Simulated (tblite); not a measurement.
# Run report: C₃H₇NSSi₂, saddle-point search

- system: C₃H₇NSSi₂
- method: GFN2-xTB saddle search (eigenvector following) and harmonic vibrations, gas phase (tblite 0.8.0)

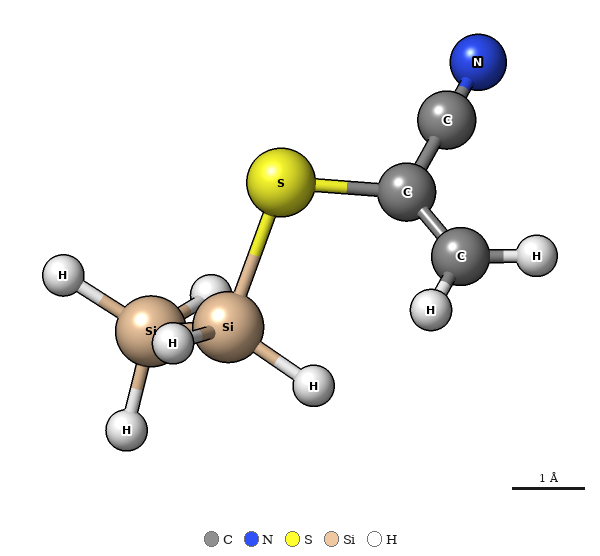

*The starting structure (ball-and-stick view, seen at a tilt).*

Bond lengths as drawn: C–C 1.33 to 1.41 Å, C–H 1.08 Å, C–N 1.15 Å, C–S 1.78 Å, H–Si 1.46 Å, Si–Si 2.32 Å and S–Si 2.19 Å.

Input file:
```
{"job": {"xc": "GFN2-xTB", "basis": "xTB", "kind": "saddle"}, "charge": 0, "multiplicity": 1}
C     -2.236018     0.232361    -1.113678
C     -1.202301     1.063310    -0.988281
C     -1.384354     2.427048    -0.660735
N     -1.516241     3.528941    -0.374274
S      0.504123     0.650728    -1.250898
Si     0.811746    -1.211472    -0.146990
Si     2.176619    -0.745040     1.663789
H     -2.111326    -0.798157    -1.398221
H     -3.238702     0.585431    -0.938531
H     -0.545733    -1.650118     0.172518
H      1.307000    -2.108304    -1.190913
H      1.656780     0.361891     2.469403
H      3.535895    -0.396942     1.249516
H      2.242510    -1.939677     2.507294
```

The first line tells a small driver script what to run in tblite; the rest is the geometry in Å.

Run on 1 CPU thread, shared host.

Command:
```bash
OMP_NUM_THREADS=1 python <driver script> task.json out
```

What the program printed:
```
step      E/eV     max force
  0    -532.13517   0.0426
  1    -532.13773   0.1346
  2    -532.13662   0.0243
  3    -532.13765   0.0747
  4    -532.13729   0.0152
  5    -532.13799   0.0226
  6    -532.13855   0.0218
  7    -532.13929   0.0529
  8    -532.13884   0.0163
  9    -532.13927   0.0206
 10    -532.13970   0.0246
 11    -532.14033   0.0160
 12    -532.14118   0.0345
 13    -532.14213   0.0346
 14    -532.14295   0.0137
 15    -532.14380   0.0828
 16    -532.14331   0.0097
 17    -532.14379   0.0203
 18    -532.14422   0.0255
 19    -532.14470   0.0257
 20    -532.14506   0.0215
 21    -532.14548   0.0111
 22    -532.14597   0.0610
 23    -532.14572   0.0071
 24    -532.14597   0.0212
 25    -532.14583   0.0036
lowest wavenumbers (cm-1): -32.2 30.5 45.3 103.5 135.9 146.2
```

Trajectory as extended XYZ (Å, eV, eV/Å), 8 of the 12 frames kept, from step=0 to step=25:
```
14
Properties=species:S:1:pos:R:3:forces:R:3 step=0 energy=-532.13517
C    -2.2360    0.2324   -1.1137   -0.0070   0.0180  -0.0380
C    -1.2023    1.0633   -0.9883    0.0080   0.0070   0.0000
C    -1.3844    2.4270   -0.6607   -0.0010  -0.0160   0.0380
N    -1.5162    3.5289   -0.3743    0.0130  -0.0230  -0.0120
S     0.5041    0.6507   -1.2509   -0.0080   0.0140  -0.0350
Si    0.8117   -1.2115   -0.1470   -0.0180   0.0140   0.0040
Si    2.1766   -0.7450    1.6638    0.0160   0.0040   0.0070
H    -2.1113   -0.7982   -1.3982    0.0050   0.0220   0.0190
H    -3.2387    0.5854   -0.9385   -0.0080  -0.0250  -0.0120
H    -0.5457   -1.6501    0.1725    0.0020  -0.0090   0.0160
H     1.3070   -2.1083   -1.1909   -0.0100   0.0060   0.0060
H     1.6568    0.3619    2.4694   -0.0090  -0.0010   0.0090
H     3.5359   -0.3969    1.2495    0.0120  -0.0030  -0.0110
H     2.2425   -1.9397    2.5073    0.0040  -0.0080   0.0090
14
Properties=species:S:1:pos:R:3:forces:R:3 step=4 energy=-532.13729
C    -2.2444    0.2321   -1.1238   -0.0030   0.0050  -0.0140
C    -1.2053    1.0552   -0.9945    0.0030   0.0010  -0.0010
C    -1.3677    2.4127   -0.6365    0.0000  -0.0100   0.0110
N    -1.4765    3.5118   -0.3305    0.0050  -0.0020   0.0050
S     0.4926    0.6305   -1.2971    0.0000   0.0020  -0.0100
Si    0.8107   -1.2037   -0.1496   -0.0080   0.0040   0.0030
Si    2.1715   -0.7293    1.6635    0.0010   0.0000  -0.0040
H    -2.1225   -0.7940   -1.4237    0.0020   0.0050  -0.0020
H    -3.2454    0.5797   -0.9299   -0.0030  -0.0070  -0.0070
H    -0.5440   -1.6502    0.1728   -0.0020   0.0010   0.0080
H     1.3161   -2.1103   -1.1796   -0.0060  -0.0020   0.0040
H     1.6516    0.3792    2.4663   -0.0050   0.0070   0.0070
H     3.5341   -0.3917    1.2520    0.0120   0.0040  -0.0080
H     2.2291   -1.9220    2.5107    0.0040  -0.0080   0.0070
14
Properties=species:S:1:pos:R:3:forces:R:3 step=6 energy=-532.13855
C    -2.2493    0.2350   -1.1286    0.0000   0.0010  -0.0060
C    -1.2014    1.0467   -0.9997    0.0010   0.0020   0.0000
C    -1.3423    2.4002   -0.6191    0.0000   0.0070   0.0090
N    -1.4301    3.4963   -0.2955    0.0050  -0.0210   0.0030
S     0.4872    0.6039   -1.3328   -0.0030  -0.0010  -0.0020
Si    0.8066   -1.2083   -0.1512   -0.0020   0.0010   0.0010
Si    2.1614   -0.7137    1.6615    0.0020   0.0020   0.0010
H    -2.1375   -0.7881   -1.4428    0.0000   0.0040  -0.0060
H    -3.2458    0.5862   -0.9187    0.0010  -0.0030  -0.0050
H    -0.5487   -1.6541    0.1708   -0.0030   0.0030   0.0050
H     1.3192   -2.1268   -1.1669   -0.0050  -0.0020   0.0040
H     1.6161    0.3755    2.4750    0.0010   0.0000   0.0000
H     3.5151   -0.3408    1.2487   -0.0010   0.0020  -0.0030
H     2.2495   -1.9119    2.4994    0.0030   0.0030   0.0000
14
Properties=species:S:1:pos:R:3:forces:R:3 step=11 energy=-532.14033
C    -2.2537    0.2363   -1.1400    0.0000   0.0000  -0.0040
C    -1.1967    1.0341   -1.0023    0.0000   0.0010   0.0000
C    -1.3147    2.3777   -0.5824    0.0010   0.0050   0.0060
N    -1.3811    3.4652   -0.2262    0.0040  -0.0150   0.0040
S     0.4810    0.5744   -1.3709   -0.0010  -0.0020  -0.0010
Si    0.8032   -1.2145   -0.1554   -0.0010   0.0000   0.0010
Si    2.1491   -0.6906    1.6559    0.0010   0.0020   0.0010
H    -2.1534   -0.7792   -1.4818   -0.0010   0.0030  -0.0060
H    -3.2450    0.5897   -0.9100    0.0010  -0.0010  -0.0030
H    -0.5535   -1.6594    0.1632   -0.0020   0.0030   0.0030
H     1.3255   -2.1450   -1.1549   -0.0040  -0.0030   0.0030
H     1.5969    0.4069    2.4536    0.0010   0.0000  -0.0010
H     3.5026   -0.3180    1.2418   -0.0030   0.0030  -0.0020
H     2.2399   -1.8776    2.5094    0.0030   0.0040  -0.0010
14
Properties=species:S:1:pos:R:3:forces:R:3 step=13 energy=-532.14213
C    -2.2549    0.2365   -1.1662    0.0050   0.0020  -0.0030
C    -1.1948    1.0260   -1.0065   -0.0050   0.0030   0.0010
C    -1.3040    2.3591   -0.5523   -0.0010   0.0180   0.0100
N    -1.3610    3.4374   -0.1669    0.0050  -0.0340  -0.0040
S     0.4803    0.5603   -1.3820   -0.0010  -0.0020   0.0000
Si    0.7935   -1.2157   -0.1457   -0.0010  -0.0010   0.0000
Si    2.1517   -0.6771    1.6521    0.0020   0.0010   0.0000
H    -2.1566   -0.7710   -1.5318    0.0000   0.0070  -0.0040
H    -3.2457    0.5880   -0.9311    0.0000   0.0000  -0.0030
H    -0.5675   -1.6418    0.1814    0.0000   0.0030   0.0020
H     1.3032   -2.1647   -1.1345   -0.0040  -0.0010   0.0050
H     1.6041    0.4264    2.4443    0.0000   0.0010   0.0000
H     3.5018   -0.3065    1.2248   -0.0030   0.0020  -0.0010
H     2.2501   -1.8570    2.5146    0.0020   0.0040  -0.0010
14
Properties=species:S:1:pos:R:3:forces:R:3 step=18 energy=-532.14422
C    -2.2546    0.2365   -1.2154    0.0050   0.0020  -0.0020
C    -1.1961    1.0181   -1.0141   -0.0050   0.0020   0.0010
C    -1.3047    2.3343   -0.5139   -0.0010   0.0130   0.0080
N    -1.3579    3.3971   -0.0874    0.0030  -0.0250  -0.0040
S     0.4822    0.5529   -1.3785    0.0000  -0.0010  -0.0010
Si    0.7757   -1.2116   -0.1212   -0.0010  -0.0010   0.0010
Si    2.1680   -0.6655    1.6480    0.0020   0.0020   0.0020
H    -2.1502   -0.7589   -1.6117    0.0000   0.0050  -0.0020
H    -3.2489    0.5811   -0.9851    0.0000   0.0000  -0.0020
H    -0.5920   -1.5992    0.2260    0.0000   0.0020   0.0020
H     1.2513   -2.1899   -1.0984   -0.0030  -0.0010   0.0030
H     1.6415    0.4510    2.4367    0.0020  -0.0020  -0.0020
H     3.5130   -0.3093    1.1931   -0.0040   0.0010   0.0000
H     2.2726   -1.8367    2.5217    0.0020   0.0030  -0.0020
14
Properties=species:S:1:pos:R:3:forces:R:3 step=20 energy=-532.14506
C    -2.2553    0.2376   -1.2415    0.0050   0.0030  -0.0010
C    -1.1967    1.0128   -1.0178   -0.0050   0.0000   0.0000
C    -1.3029    2.3182   -0.4904   -0.0010   0.0110   0.0060
N    -1.3526    3.3715   -0.0405    0.0020  -0.0210  -0.0040
S     0.4822    0.5460   -1.3799   -0.0010  -0.0010   0.0000
Si    0.7669   -1.2100   -0.1089   -0.0010  -0.0010   0.0010
Si    2.1750   -0.6574    1.6455    0.0020   0.0030   0.0020
H    -2.1491   -0.7502   -1.6560    0.0000   0.0050  -0.0010
H    -3.2509    0.5794   -1.0121    0.0000   0.0000  -0.0020
H    -0.6037   -1.5797    0.2471    0.0000   0.0010   0.0010
H     1.2273   -2.2032   -1.0786   -0.0020   0.0000   0.0020
H     1.6605    0.4684    2.4289    0.0020  -0.0040  -0.0030
H     3.5181   -0.3117    1.1764   -0.0050   0.0000   0.0010
H     2.2812   -1.8218    2.5280    0.0020   0.0030  -0.0020
14
Properties=species:S:1:pos:R:3:forces:R:3 step=25 energy=-532.14583
C    -2.2552    0.2410   -1.2734   -0.0010   0.0000  -0.0010
C    -1.1960    1.0076   -1.0254    0.0010  -0.0010   0.0000
C    -1.2995    2.3026   -0.4733    0.0000  -0.0030   0.0000
N    -1.3450    3.3460   -0.0008    0.0000   0.0020   0.0030
S     0.4837    0.5356   -1.3785    0.0000   0.0000   0.0000
Si    0.7529   -1.2091   -0.0886    0.0000   0.0000   0.0010
Si    2.1853   -0.6510    1.6440    0.0000   0.0000   0.0000
H    -2.1475   -0.7397   -1.7035    0.0000   0.0000  -0.0020
H    -3.2520    0.5825   -1.0488    0.0000   0.0000  -0.0010
H    -0.6212   -1.5505    0.2821   -0.0010   0.0010   0.0010
H     1.1879   -2.2240   -1.0476   -0.0010  -0.0010   0.0010
H     1.6683    0.4607    2.4452    0.0000   0.0000   0.0000
H     3.5141   -0.2815    1.1537    0.0000   0.0010  -0.0010
H     2.3244   -1.8204    2.5150    0.0010   0.0000   0.0000
```

Summary:

| quantity | value |
| --- | --- |
| outcome | converged |
| total energy | −532.1458 eV |
| point group | C1 |
| wall time | 9.1 s |
| peak memory | 0.19 GiB |

Hardware used: one thread of Arm Neoverse V1. The machine was shared with other jobs.
